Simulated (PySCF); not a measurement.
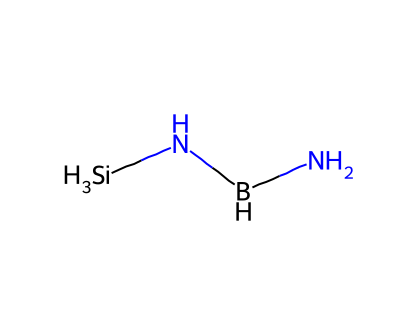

(Drawn from a calculation with PySCF.)

> Transcribe the drawing into SMILES.

NBN[SiH3]

> Give the formula, hydrogens included.

BH7N2Si.

> An optimisation with PBE0-D3(BJ)/def2-SVP gave a structure of which point group?

C1. Other conformers may differ.

Run time: the PBE0-D3(BJ)/def2-SVP geometry optimisation behind this (11 atoms in its input) took 15 s of wall time on one thread (processor not recorded).
